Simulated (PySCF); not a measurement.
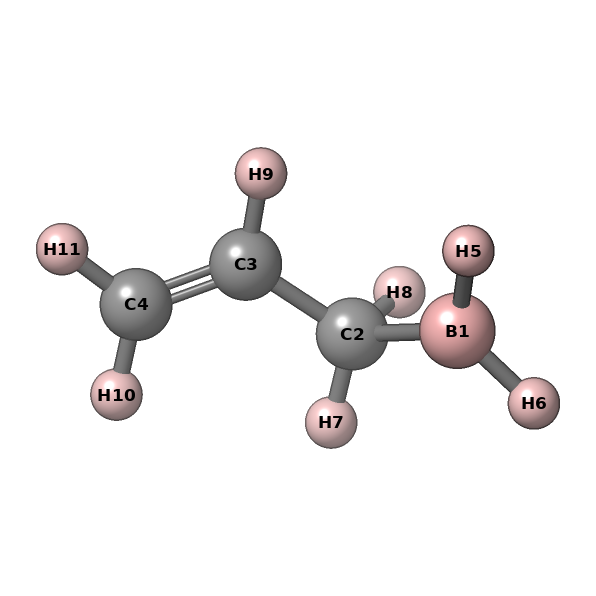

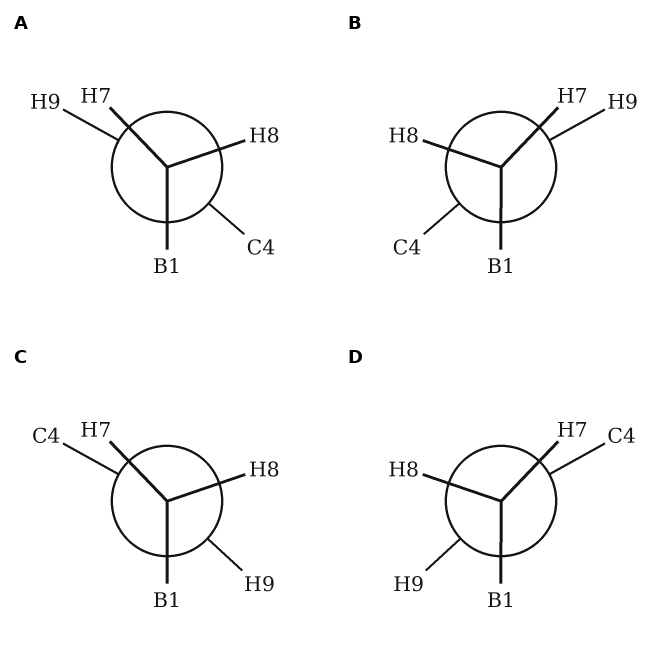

Atoms fade into the background with distance from the viewer. Bonds that would overlap in a projection are set slightly apart. The computed structure is the end point of a PBE0-D3(BJ)/def2-SVP optimisation. No frequency run is at hand to confirm it as a minimum.

**Which Newman projection shows the view along C2–C3, with C2 in front?**

D. The torsion angle B1–C2–C3–C4 is −131°, anticlinal.

Timing: the PBE0-D3(BJ)/def2-SVP geometry optimisation behind this (11 atoms in its input) took 21 s of wall time on one thread of Arm Neoverse V1, with a peak memory of 0.37 GiB. The host was shared with other jobs, which can slow a run.
